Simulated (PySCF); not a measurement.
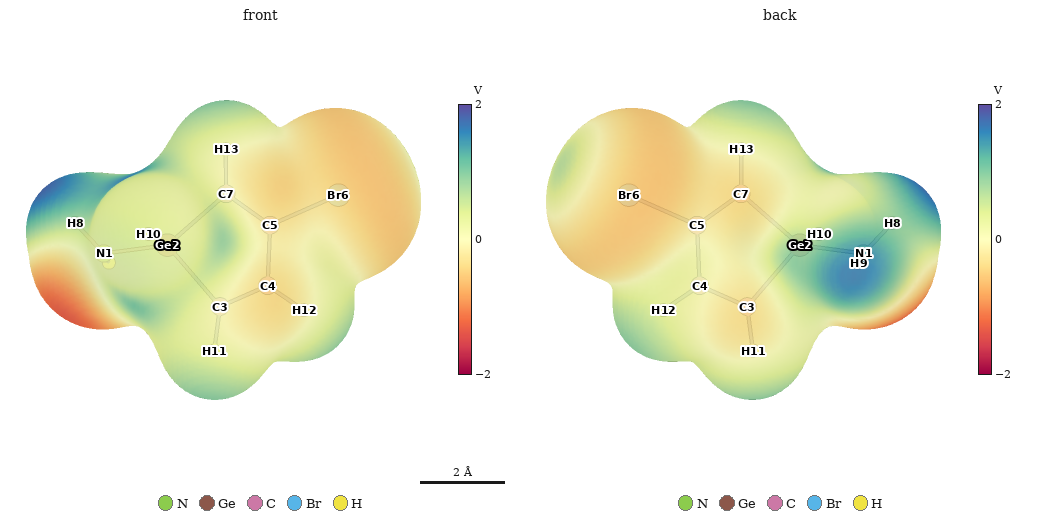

Figure 1: C4H6BrGeN. The electrostatic potential painted on the density surface at 0.002 e/bohr³, seen from the front and from behind; red is negative and blue positive.

Geometry: GFN2-xTB.

The calculation used wB97X-D/def2-SVPD, SCF density, gas phase (PySCF 2.14.0).

```csv
atom,x (Å),y (Å),z (Å)
N,2.4326,0.0323,-0.3124
Ge,0.9048,0.1765,0.6556
C,-0.3714,1.4146,-0.1717
C,-1.5013,0.7566,-0.4371
C,-1.5418,-0.6580,-0.0740
Br,-3.1649,-1.6000,-0.4468
C,-0.4811,-1.2269,0.4931
H,3.1307,-0.6121,0.0314
H,2.3140,-0.1209,-1.3044
H,1.3544,0.4474,2.0658
H,-0.2484,2.4595,-0.3987
H,-2.3747,1.1942,-0.9001
H,-0.4574,-2.2627,0.7816
```

Which sites attract a positive test charge, and which a negative one?

A positive charge is drawn to the negative regions and a negative charge to the positive ones. The most negative region (about −1.3 V, or −30 kcal/mol for a unit charge) lies over N1, the most positive (about +1.7 V, or +39 kcal/mol for a unit charge) over H8. Br6 shows a σ-hole: about +0.7 V, or +16 kcal/mol for a unit charge at the tip opposite its bond, against about −0.5 V, or −12 kcal/mol for a unit charge on its flanks. N1 is a likely acceptor of a hydrogen bond.

Time and hardware: a run of the TDDFT wB97X-D/def2-SVPD calculation behind this (13 atoms in its input) took 2 min of wall time on one thread of Arm Neoverse N1, with a peak memory of 0.99 GiB. The host was shared, so the time is rough.
